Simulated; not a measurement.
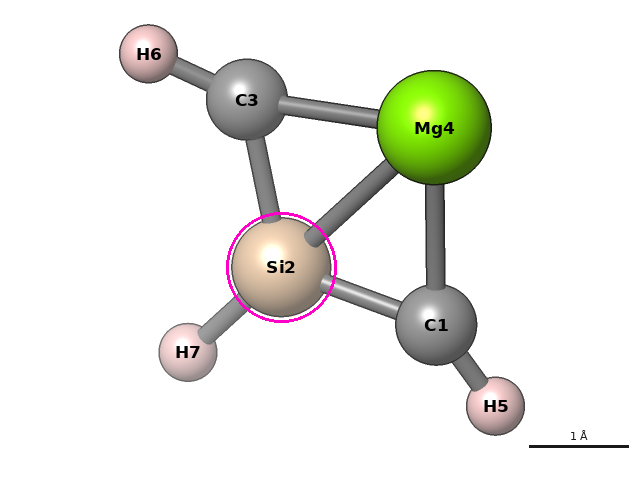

Orthographic view. Distant atoms are faded towards the background colour. Charge −1, singlet. Computed geometry: PBE-D4/def2-SVPD optimisation. No frequency run is at hand to confirm it as a minimum.

### Name the neighbours of the circled atom.

The circled atom is Si2; it is bonded to C1, C3, Mg4, H7.

### Which atom is nearest the viewer?

Mg4, 1.0 Å in front of the mean position.

### Which atom is farthest from the viewer?

H7, 1.2 Å behind the mean position.

### Which two atoms are farthest apart in space?

H5 and H6, 5.03 Å.

Run time: the run behind this (7 atoms in its input) needed 25 s (wall time) on 2 threads of Intel Xeon Platinum 8259CL. The host was shared with other jobs. The program was a development build.
